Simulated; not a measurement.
# GeH2 (model cell, started as rutile): following an unstable mode, part 2 of 2

Wanted: the energy along a soft mode of GeH2 (model cell, started as rutile) and the structure at the end.

DFT PBEsol, scalar-relativistic, plane waves, PAW.

So far, highest frequency on the path or at a solved wavevector (cm⁻¹): step 2 (phonons on a q mesh) 1121. Also lowest frequency on the path (cm⁻¹): step 2 -829.

The structure was built from a prototype and need not be the compound's stable phase.

## 4. The mode frozen in, largest atomic shift 0.45 Å

The atoms are moved along the unstable eigenvector, the largest shift by 0.45 Å, with the cell fixed.

File input.yaml:

```yaml
crystal:
  lattice:
    - [4.3161536403, 0.0, 0.0]
    - [0.0, 4.3161536403, 0.0]
    - [0.0, 0.0, 6.5002619433]
  atoms:
    - { symbol: Ge, position: [-0.000268108, 0.000268108, 0.0] }
    - { symbol: Ge, position: [0.000268108, -0.000268108, 0.5] }
    - { symbol: Ge, position: [0.499731892, 0.499731892, 0.25] }
    - { symbol: Ge, position: [0.500268108, 0.500268108, 0.75] }
    - { symbol: H, position: [0.3060848843, 0.3131691561, 0.069148027] }
    - { symbol: H, position: [0.3131691561, 0.3060848843, 0.430851973] }
    - { symbol: H, position: [0.6868308439, 0.6939151157, -0.069148027] }
    - { symbol: H, position: [0.6939151157, 0.6868308439, 0.569148027] }
    - { symbol: H, position: [0.8060848843, 0.1868308439, 0.180851973] }
    - { symbol: H, position: [0.8131691561, 0.1939151157, 0.819148027] }
    - { symbol: H, position: [0.1868308439, 0.8060848843, 0.319148027] }
    - { symbol: H, position: [0.1939151157, 0.8131691561, 0.680851973] }
kpoints:
  mp_grid: { grid: [8, 8, 6] }
hamiltonian:
  xc: pbesol
scf:
  occupations: { method: methfessel_paxton, width: 0.15 }
output:
  forces: true
  stress: true
  eigenvalues: true
```

Run with:

```
$ dft run input.yaml --threads 8 --pin off --max-ram 14336MiB --backend cpu --events-out ev --progress --plain --runs-dir out
```

Numbers of over 12 decimals in the logs are rounded to 6 here.

What it wrote:

```text
[...]
Crystal: 12 atoms, lattice volume = 121.095 Å³
Basis set: ecut = 420 eV, 2333 PW (Γ), exchange–correlation on 60×60×90 points (8 copies of the dense FFT grid, shifted against one another)
Bands: 44, of which v1, the nominal top of the filled ones, is band 32 counted from 1 (31 counted from 0)
Symmetry: 8 space group operations
[...]
k-points: 60 of 384 (time reversal used)
[...]
k-point 0: bands = [... 28 lower, 3.2071, 3.2071, 4.7051, 6.4347, 8.4110, 9.0218, 9.1447, 9.6808, ... 8 higher]
  k-point 1: bands = [... 28 lower, 2.9031, 4.3113, 4.4284, 6.7487, 8.0555, 9.1133, 9.6198, 9.6702, ... 8 higher]
  k-point 2: bands = [... 28 lower, 2.3993, 3.6024, 5.5835, 7.2939, 8.2354, 9.2015, 9.3645, 9.5056, ... 8 higher]
  k-point 59: bands = [... 28 lower, 4.2520, 4.2520, 4.2520, 4.2520, 8.4568, 8.4568, 8.4568, 8.4568, ... 8 higher]
[key lines of the parts left out:]
SCF converged after 8 iterations
Free energy (F): -17134.160201 eV
Fermi energy:    6.999713 eV
P = ⅓ Tr σ = 6.1297 GPa (61.297 kbar)
```

The job ended after 3.6 s (8 threads of Arm Neoverse V2, shared host; peak memory 0.6 GiB).

Numbers from this step:

```yaml
pressure: 6.130 GPa
energy_from_the_undistorted_cell: -55.48 meV/atom
```

The energy, extrapolated to zero smearing, is -55.48 meV/atom against the undistorted cell.

The run ends at a pressure of 6.13 GPa, with forces up to 0.58 eV/Å.

## 5. Energy along the mode, all amplitudes (two of the runs are shown above)

An imaginary frequency means negative curvature, so the energy should fall and then rise again as anharmonic terms take over.

Numbers from this step:

| Quantity | Value |
| --- | --- |
| depth at the lowest point sampled | 55.48 meV/atom |
| largest atomic shift at that point | 0.45 Å |

Table of energy from the parent by largest atomic shift:

| largest atomic shift (Å) | energy from the parent (meV/atom) |
| --- | --- |
| 0.000 | 0 |
| 0.040 | -1.41 |
| 0.080 | -5.70 |
| 0.140 | -16.2 |
| 0.220 | -34.3 |
| 0.320 | -53.7 |
| 0.450 | -55.5 |
| 0.600 | 13.5 |

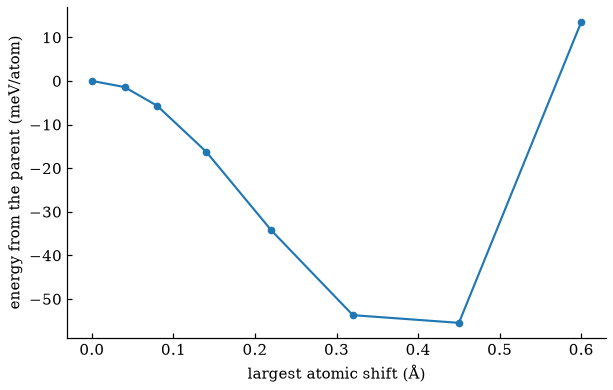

Energy from the parent against largest atomic shift.

Displacement at unit largest shift by atom:

| atom | x (Å) | y (Å) | z (Å) | size |
| --- | --- | --- | --- | --- |
| Ge1 | 0.00 | 0.00 | 0.00 | 0.00 |
| Ge2 | 0.00 | 0.00 | 0.00 | 0.00 |
| Ge3 | 0.00 | 0.00 | 0.00 | 0.00 |
| Ge4 | 0.00 | 0.00 | 0.00 | 0.00 |
| H5 | -0.03 | 0.03 | 1.00 | 1.00 |
| H6 | 0.03 | -0.03 | -1.00 | 1.00 |
| H7 | -0.03 | 0.03 | -1.00 | 1.00 |
| H8 | 0.03 | -0.03 | 1.00 | 1.00 |
| H9 | -0.03 | -0.03 | -1.00 | 1.00 |
| H10 | 0.03 | 0.03 | 1.00 | 1.00 |
| H11 | -0.03 | -0.03 | 1.00 | 1.00 |
| H12 | 0.03 | 0.03 | -1.00 | 1.00 |

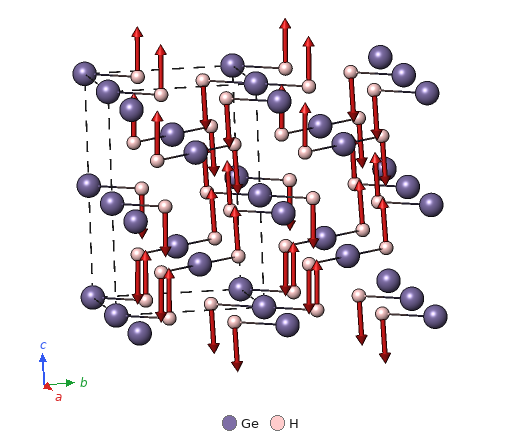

Displacement at unit largest shift as arrows, the longest 1.00 Å. Bonds to atoms that aren't drawn are left out. 2×2×1 cells are drawn. Some periodic images of atoms are drawn too.

The lowest of the steps tried is at 0.45 Å, 55.5 meV/atom below the parent; the bottom of the well need not coincide with a step.

## 6. Relaxing from the distorted cell

Starting from the lowest point found, all atoms and the cell are let go, so that strain and other modes of the same symmetry can join in.

input.yaml: that of step 4 with these lines changed.

```diff
@@ -28 +28,6 @@
   eigenvalues: true
+relax:
+  adjacent_minimum: "off"
+  f_tol: 0.002
+  max_steps: 120
+  cell: { stress_tol: 0.03 }
```

What it wrote:

```text
[...]
Crystal: 12 atoms, lattice volume = 121.095 Å³
Basis set: ecut = 420 eV, 2333 PW (Γ), exchange–correlation on 60×60×90 points (8 copies of the dense FFT grid, shifted against one another)
Bands: 44, of which v1, the nominal top of the filled ones, is band 32 counted from 1 (31 counted from 0)
Symmetry: 8 space group operations
[...]
k-points: 60 of 384 (time reversal used)
[...]
SCF iter   1: F=—  HF=-17134.179648 eV  |F-HF|=—  |Δ(HF+E_count)|=         —  Δρ=6.99e-3  dr2=5.38e-2  ethr=1.77e-3  ⟨swp⟩=5.9  Hψ=10268  notcnv=0  defer=28
[...]
SCF iter   8: F=-17134.160201 eV  HF=-17134.160201 eV  |F-HF|=2.92e-9  |Δ(HF+E_count)|=   2.56e-7  S|Δr|=    0.00e0  Δρ=1.45e-6  dr2=2.27e-9  ethr=1.56e-10  ⟨swp⟩=8.7  Hψ=10772  notcnv=0
SCF 1 converged in 8 iterations: F = -17134.160201 eV  dr2 = 2.27e-9
[...]
relax step   1: F+E_penalty+E_count = -17134.16020072 eV  Δ(F+E_penalty+E_count) = +0.000e0 eV  max|allowed force component| = 4.117e-1 eV/Å  Δτ_max = 0.0000 Å  P = +6.130 GPa  Ω = 121.095 Å³  (8 SCF iters, dr2 threshold 1.00e-7 eV, accepted)
Crystal: 12 atoms, lattice volume = 128.215 Å³
Basis set: ecut = 420 eV, 2519 PW (Γ), exchange–correlation on 60×60×90 points (8 copies of the dense FFT grid, shifted against one another)
[...]
SCF iter   6: F=-17134.525731 eV  HF=-17134.525731 eV  |F-HF|=3.21e-8  |Δ(HF+E_count)|=   7.73e-8  S|Δr|=    0.00e0  Δρ=7.64e-6  dr2=7.56e-8  ethr=1.87e-9  ⟨swp⟩=6.0  Hψ=11190  notcnv=0
SCF 2 converged in 6 iterations: F = -17134.525731 eV  dr2 = 7.56e-8
[...]
relax step   2: F+E_penalty+E_count = -17134.52573066 eV  Δ(F+E_penalty+E_count) = -3.655e-1 eV  max|allowed force component| = 1.929e-1 eV/Å  Δτ_max = 0.0395 Å  P = +1.881 GPa  Ω = 128.215 Å³  energy of the carried Pulay correction = -5.785e-3 eV  (6 SCF iters, dr2 threshold 1.20e-6 eV, accepted)
Crystal: 12 atoms, lattice volume = 133.199 Å³
Basis set: ecut = 420 eV, 2599 PW (Γ), exchange–correlation on 60×60×90 points (8 copies of the dense FFT grid, shifted against one another)
[...]
SCF iter   6: F=-17134.670354 eV  HF=-17134.670354 eV  |F-HF|=5.46e-8  |Δ(HF+E_count)|=   1.97e-7  S|Δr|=    0.00e0  Δρ=1.03e-5  dr2=1.16e-7  ethr=1.87e-9  ⟨swp⟩=5.0  Hψ=10020  notcnv=0
SCF 3 converged in 6 iterations: F = -17134.670354 eV  dr2 = 1.16e-7
relax step   3: F+E_penalty+E_count = -17134.67035427 eV  Δ(F+E_penalty+E_count) = -1.446e-1 eV  max|allowed force component| = 1.236e-1 eV/Å  Δτ_max = 0.0750 Å  P = -0.178 GPa  Ω = 133.199 Å³  energy of the carried Pulay correction = -9.642e-3 eV  (6 SCF iters, dr2 threshold 1.20e-6 eV, accepted)
[... from here on, the SCF cycles and remarks between the steps are left out ...]
relax step   4: F+E_penalty+E_count = -17134.83310584 eV  Δ(F+E_penalty+E_count) = -1.628e-1 eV  max|allowed force component| = 1.148e-1 eV/Å  Δτ_max = 0.2000 Å  P = -0.095 GPa  Ω = 140.339 Å³  energy of the carried Pulay correction = -1.491e-2 eV  (6 SCF iters, dr2 threshold 9.55e-7 eV, accepted)
relax step   5: F+E_penalty+E_count = -17134.88922810 eV  Δ(F+E_penalty+E_count) = -5.612e-2 eV  max|allowed force component| = 9.276e-2 eV/Å  Δτ_max = 0.1658 Å  P = -1.248 GPa  Ω = 142.197 Å³  energy of the carried Pulay correction = -1.624e-2 eV  (6 SCF iters, dr2 threshold 9.64e-7 eV, accepted)
relax step   6: F+E_penalty+E_count = -17134.89788069 eV  Δ(F+E_penalty+E_count) = -8.653e-3 eV  max|allowed force component| = 8.139e-2 eV/Å  Δτ_max = 0.0565 Å  P = +0.632 GPa  Ω = 139.607 Å³  energy of the carried Pulay correction = -1.439e-2 eV  (5 SCF iters, dr2 threshold 1.20e-6 eV, accepted)
relax step   7: F+E_penalty+E_count = -17134.91597177 eV  Δ(F+E_penalty+E_count) = -1.809e-2 eV  max|allowed force component| = 6.816e-3 eV/Å  Δτ_max = 0.0374 Å  P = +0.002 GPa  Ω = 140.320 Å³  energy of the carried Pulay correction = -1.490e-2 eV  (5 SCF iters, dr2 threshold 1.20e-6 eV, accepted)
relax step   8: F+E_penalty+E_count = -17134.91676451 eV  Δ(F+E_penalty+E_count) = -7.927e-4 eV  max|allowed force component| = 1.790e-3 eV/Å  Δτ_max = 0.0040 Å  P = +0.006 GPa  Ω = 139.981 Å³  energy of the carried Pulay correction = -1.466e-2 eV  (5 SCF iters, dr2 threshold 9.36e-8 eV, accepted)
relax step   9: F+E_penalty+E_count = -17134.91680329 eV  Δ(F+E_penalty+E_count) = -3.878e-5 eV  max|allowed force component| = 1.448e-3 eV/Å  Δτ_max = 0.0021 Å  P = +0.012 GPa  Ω = 139.937 Å³  energy of the carried Pulay correction = -1.462e-2 eV  (6 SCF iters, accepted)
relax step  10: F+E_penalty+E_count = -17134.94650377 eV  Δ(F+E_penalty+E_count) = -2.970e-2 eV  max|allowed force component| = 1.146e-3 eV/Å  Δτ_max = 0.0000 Å  P = +0.240 GPa  Ω = 139.937 Å³  stress off target by 4.80e-1 GPa  SCF on the basis re-selected at this cell (its energy is not comparable with the rows above)  (7 SCF iters)
relax step  11: F+E_penalty+E_count = -17134.94760248 eV  Δ(F+E_penalty+E_count) = -1.099e-3 eV  max|allowed force component| = 1.583e-2 eV/Å  Δτ_max = 0.0082 Å  P = +0.107 GPa  Ω = 141.260 Å³  energy of the carried Pulay correction = -9.582e-4 eV  (4 SCF iters, dr2 threshold 5.75e-7 eV, accepted)
relax step  12: F+E_penalty+E_count = -17134.94763532 eV  Δ(F+E_penalty+E_count) = -3.284e-5 eV  max|allowed force component| = 1.903e-3 eV/Å  Δτ_max = 0.0097 Å  P = +0.013 GPa  Ω = 141.624 Å³  energy of the carried Pulay correction = -1.226e-3 eV  (5 SCF iters, dr2 threshold 6.12e-8 eV, accepted)
[...]
SCF iter   6: F=-17134.948869 eV  HF=-17134.948869 eV  |F-HF|=1.09e-11  |Δ(HF+E_count)|=  1.82e-11  S|Δr|=    0.00e0  Δρ=6.38e-8  dr2=6.55e-12  ethr=1.00e-12  ⟨swp⟩=4.0  Hψ=7440  notcnv=0
SCF 13 converged in 6 iterations: F = -17134.948869 eV  dr2 = 6.55e-12
relax step  13: F+E_penalty+E_count = -17134.94886931 eV  Δ(F+E_penalty+E_count) = -1.234e-3 eV  max|allowed force component| = 1.850e-3 eV/Å  Δτ_max = 0.0000 Å  P = +0.011 GPa  Ω = 141.624 Å³  stress off target by 2.39e-2 GPa  SCF on the basis re-selected at this cell (its energy is not comparable with the rows above)  (6 SCF iters)
[...]
SCF converged after 6 iterations
[...]
Free energy (F): -17134.948869 eV
[...]
Internal energy: -17134.948874 eV  (E = F + TS)
E sigma→0 (E₀):  -17134.948870 eV
Entropy (-TS):   0.000004 eV (0.000 meV/atom)
Fermi energy:    5.203354 eV
Step filling:    the computed levels leave a gap of 0.8770 eV = 5.8 smearing widths at the electron count; against every level under it full and every level over it empty, smearing changes F+E_penalty+E_count by +2.43e-4 meV and its σ→0 estimate by -8.77e-4 meV
[...]
--- Forces (eV/Å), atoms counted from 1 ---
  atom   1  Ge    -0.00091099     0.00091099    -0.00000000
  atom   2  Ge     0.00091099    -0.00091099    -0.00000000
  atom   3  Ge    -0.00091099    -0.00091099     0.00000000
  atom   4  Ge     0.00091099     0.00091099     0.00000000
  atom   5  H      0.00060354     0.00184979    -0.00153807
  atom   6  H      0.00184979     0.00060354     0.00153807
  atom   7  H     -0.00184979    -0.00060354     0.00153807
  atom   8  H     -0.00060354    -0.00184979    -0.00153807
  atom   9  H      0.00060354    -0.00184979     0.00153807
  atom  10  H      0.00184979    -0.00060354    -0.00153807
  atom  11  H     -0.00184979     0.00060354    -0.00153807
  atom  12  H     -0.00060354     0.00184979     0.00153807
  max |Σ_I F_I| component: 5.64e-17 eV/Å
--- Stress (GPa, compression-positive) ---
        0.004476       0.000000       0.000000
        0.000000       0.004476       0.000000
        0.000000       0.000000       0.023912
  P = ⅓ Tr σ = 0.0110 GPa (0.110 kbar)
--- Band table (eV; the first three rows and the last of 60) ---
  k-point 0: bands = [... 28 lower, 2.4500, 2.6938, 2.6938, 4.4830, 6.0975, 7.0570, 7.0570, 7.9878, ... 8 higher]
  k-point 1: bands = [... 28 lower, 1.9914, 2.3364, 3.5040, 4.5414, 6.0900, 6.5835, 7.5856, 7.9864, ... 8 higher]
  k-point 2: bands = [... 28 lower, 1.4639, 1.9937, 4.2966, 4.6774, 6.3012, 6.3244, 7.3533, 7.6054, ... 8 higher]
  k-point 59: bands = [... 28 lower, 2.4635, 2.4635, 2.4635, 2.4635, 6.1011, 6.1011, 6.1011, 6.1011, ... 8 higher]
--- Relaxed structure (11 steps of the walk, 11 accepted, 2 SCFs on fresh bases) ---
  F+E_penalty+E_count = -17134.94886931 eV   max|allowed force component| = 1.850e-3 eV/Å   (the final SCF, on the basis selected at the relaxed cell)
  cell:  # Å, volume = 141.6241 Å³
    - [4.406608, 0.0, 0.0]
    - [0, 4.406608, 0]
    - [0.0, 0, 7.293369]
  atoms:
    - { symbol: Ge, position: [-0.024676, 0.024676, 0] }
    - { symbol: Ge, position: [0.024676, -0.024676, 0.5] }
    - { symbol: Ge, position: [0.475324, 0.475324, 0.25] }
    - { symbol: Ge, position: [0.524676, 0.524676, 0.75] }
    - { symbol: H, position: [0.205063, 0.361306, 0.104560] }
    - { symbol: H, position: [0.361306, 0.205063, 0.395440] }
    - { symbol: H, position: [0.638694, 0.794937, -0.104560] }
    - { symbol: H, position: [0.794937, 0.638694, 0.604560] }
    - { symbol: H, position: [0.705063, 0.138694, 0.145440] }
    - { symbol: H, position: [0.861306, 0.294937, 0.854560] }
    - { symbol: H, position: [0.138694, 0.705063, 0.354560] }
    - { symbol: H, position: [0.294937, 0.861306, 0.645440] }
```

It took 52 s on 8 threads; peak memory 0.74 GiB.

The steps of the relaxation:

| step | energy less that of the first step (eV) | largest force component (eV/Å) | pressure (GPa) | volume (Å³) |
| --- | --- | --- | --- | --- |
| 1 | 0.0000 | 0.4117 | 6.13 | 121.09 |
| 2 | -0.3655 | 0.1929 | 1.88 | 128.21 |
| 3 | -0.5102 | 0.1236 | -0.18 | 133.20 |
| 4 | -0.6729 | 0.1148 | -0.09 | 140.34 |
| 5 | -0.7290 | 0.0928 | -1.25 | 142.20 |
| 6 | -0.7377 | 0.0814 | 0.63 | 139.61 |
| 7 | -0.7558 | 0.0068 | 0.00 | 140.32 |
| 8 | -0.7566 | 0.0018 | 0.01 | 139.98 |
| 9 | -0.7566 | 0.0014 | 0.01 | 139.94 |
| 10* | -0.7863 | 0.0011 | 0.24 | 139.94 |
| 11 | -0.7874 | 0.0158 | 0.11 | 141.26 |
| 12 | -0.7874 | 0.0019 | 0.01 | 141.62 |
| 13* | -0.7887 | 0.0019 | 0.01 | 141.62 |

Relaxation steps marked * repeat the geometry before them on a plane-wave basis chosen anew for their cell, so energy and pressure can jump there.

Forces are held to the 8 operations that the run works with; a distortion that breaks them can't arise in this run.

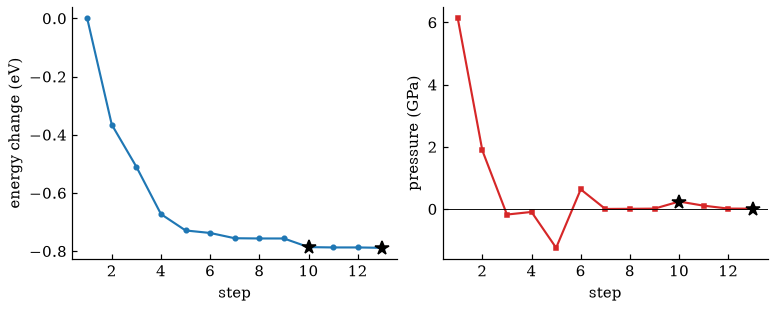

Energy and pressure along the relaxation. Stars mark steps on a basis chosen anew.

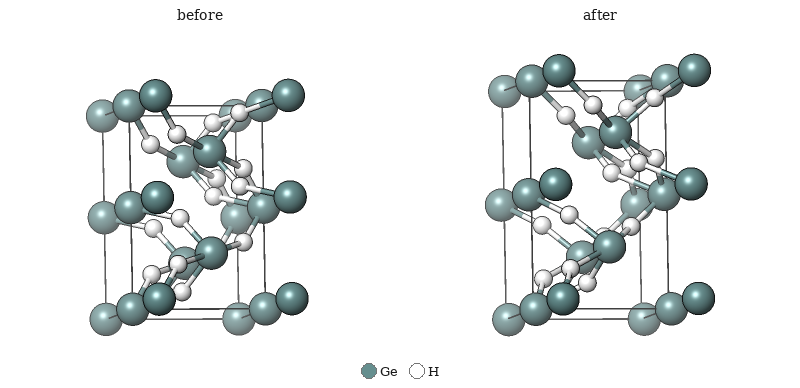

Before and after, at one scale. Bonds to atoms that aren't drawn are left out.

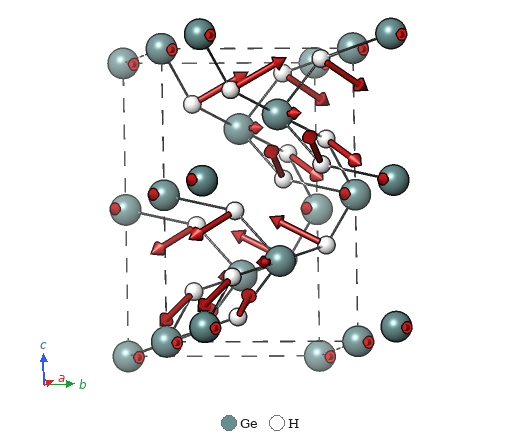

Displacements in the relaxation, exaggerated, measured against the changing cell; the longest in the cell stands for 0.56 Å. Bonds to atoms that aren't drawn are left out. 2×1×1 cells are drawn. Some periodic images of atoms are drawn too.

| cell as run | before | after | change |
| --- | --- | --- | --- |
| a (Å) | 4.316 | 4.407 | +2.1 % |
| b (Å) | 4.316 | 4.407 | +2.1 % |
| c (Å) | 6.500 | 7.293 | +12.2 % |
| volume (Å³/atom) | 10.09 | 11.80 | +17.0 % |

The atoms that moved most (Å, as changes of fractional coordinates times the final cell):

| atom | dx | dy | dz | length |
| --- | --- | --- | --- | --- |
| H10 | 0.212 | 0.445 | 0.258 | 0.557 |
| H12 | 0.445 | 0.212 | -0.258 | 0.557 |
| H8 | 0.445 | -0.212 | 0.258 | 0.557 |
| H6 | 0.212 | -0.445 | -0.258 | 0.557 |
| H5 | -0.445 | 0.212 | 0.258 | 0.557 |
| H7 | -0.212 | 0.445 | -0.258 | 0.557 |
| H9 | -0.445 | -0.212 | -0.258 | 0.557 |
| H11 | -0.212 | -0.445 | 0.258 | 0.557 |

The relaxed structure:

```xyz
12
Lattice="4.4066 0.0000 0.0000 0.0000 4.4066 0.0000 0.0000 0.0000 7.2934" Properties=species:S:1:pos:R:3 pbc="T T T"
Ge   -0.1087    0.1087    0.0000
Ge    0.1087   -0.1087    3.6467
Ge    2.0946    2.0946    1.8233
Ge    2.3120    2.3120    5.4700
H     0.9036    1.5921    0.7626
H     1.5921    0.9036    2.8841
H     2.8145    3.5030   -0.7626
H     3.5030    2.8145    4.4093
H     3.1069    0.6112    1.0607
H     3.7954    1.2997    6.2326
H     0.6112    3.1069    2.5859
H     1.2997    3.7954    4.7074
```

This step gave:

| Quantity | Value |
| --- | --- |
| pressure | 0.01095 GPa |
| volume per atom | 11.80 Å³ |
| gap on the k-mesh | 0.8770 eV |

The distorted start has space group P4_12_12; the relaxation ends in P4_12_12.

## 7. Results

| Property | Result |
| --- | --- |
| unstable mode of the parent | q = (0, 0, -0.5), 828i cm⁻¹ |
| depth at the lowest point sampled | 55.5 meV/atom |
| largest atomic shift at that point | 0.45 Å |
| space group reached (within 0.01 Å) | P4_12_12 |
| energy gained over the parent (first relaxation, on the mesh of the frozen mode) | 121 meV/atom |
| volume per atom, phase reached | 11.8 Å³ |
| gap on the k-mesh, phase reached | 0.877 eV |

In words: Along this mode the structure falls into P4_12_12, 121 meV/atom below the parent. At the parent's cell the well is 55.48 meV/atom deep on the steps tried, with its lowest point at a shift of 0.45 Å. Relaxing atoms and cell changes the gain by +65.72 meV/atom against the lowest step (energies at zero smearing). The modes of the phase reached were not computed on this path. Of the 6 patterns followed to their end from this parent, this one reaches the lowest energy. Each path keeps the symmetry of its pattern, so a lower phase may lie along a pattern not tried. The q mesh stands for a supercell only 6.5 Å across, so branches between the solved wavevectors are rough. With no gap, or one that is small against the smearing, the frequencies hang on the k mesh and the smearing, most of all near Kohn anomalies. The volume moved by more than a tenth on the k mesh of the start, so the energy gain is rough. The starting cell was built on a prototype and not taken from a measurement, so the phase need not exist.

[Logs are printed without paths, hosts, clocks, repeated set-up lines and the standing remarks that a program may print on its own settings, such as how far it seeks lower states.]

[Hosts, paths, dates, database ids (printed as entryN), source tags and the programs' standing remarks are cut or masked in the printed files.]
